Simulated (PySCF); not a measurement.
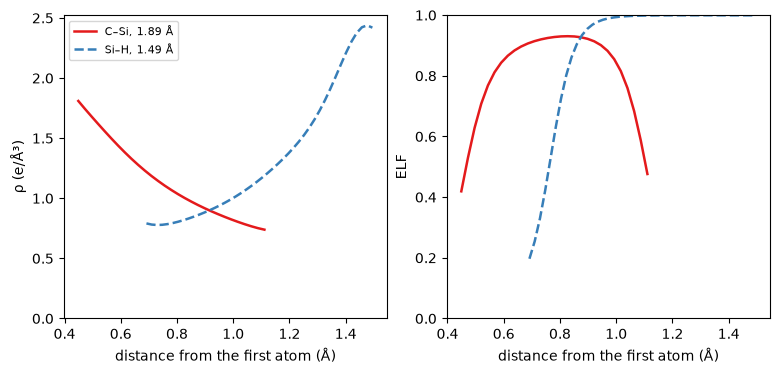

Figure 1: CH₁₂Si₄. Total electron density and ELF along straight lines between neighbouring atoms. The curves leave out the atomic cores.

Geometry: PBE0-D3(BJ)/def2-SVP.

Computed with PBE0/pcSseg-1, SCF density, gas phase, non-relativistic (PySCF 2.14.0).

```yaml
atoms:
  - { symbol: C, position_ang: [-0.0020, -0.0027, 0.0021] }
  - { symbol: Si, position_ang: [0.3467, 1.1751, 1.4405] }
  - { symbol: Si, position_ang: [1.5892, -0.9116, -0.4661] }
  - { symbol: Si, position_ang: [-1.3214, -1.2549, 0.5226] }
  - { symbol: Si, position_ang: [-0.6220, 0.9886, -1.4840] }
  - { symbol: H, position_ang: [0.8135, 0.4070, 2.6359] }
  - { symbol: H, position_ang: [1.4061, 2.1587, 1.0572] }
  - { symbol: H, position_ang: [-0.8946, 1.9243, 1.8070] }
  - { symbol: H, position_ang: [1.3376, -1.8410, -1.6097] }
  - { symbol: H, position_ang: [2.6423, 0.0710, -0.8686] }
  - { symbol: H, position_ang: [2.0900, -1.7065, 0.6975] }
  - { symbol: H, position_ang: [-0.8466, -2.0441, 1.7009] }
  - { symbol: H, position_ang: [-2.5838, -0.5450, 0.8961] }
  - { symbol: H, position_ang: [-1.6109, -2.1981, -0.6012] }
  - { symbol: H, position_ang: [-1.8912, 1.6997, -1.1370] }
  - { symbol: H, position_ang: [-0.8822, 0.0781, -2.6411] }
  - { symbol: H, position_ang: [0.4007, 2.0009, -1.8918] }
```

Compare the contacts.

C–Si (1.89 Å): ρ at the midpoint is about 0.87 e/Å³; the ELF peaks at about 0.95 between the atoms; localised, covalent bonding.
Si–H (1.49 Å): ρ at the midpoint is about 0.78 e/Å³; the ELF climbs to about 1 towards the hydrogen, as it does in any bond to H.

Time and hardware: the PBE0/pcSseg-1 NMR shielding run behind this (17 atoms in its input) took 69 s (wall time) on one thread of AMD EPYC, with a peak memory of 1.1 GiB. The host was shared with other jobs, which can slow a run.
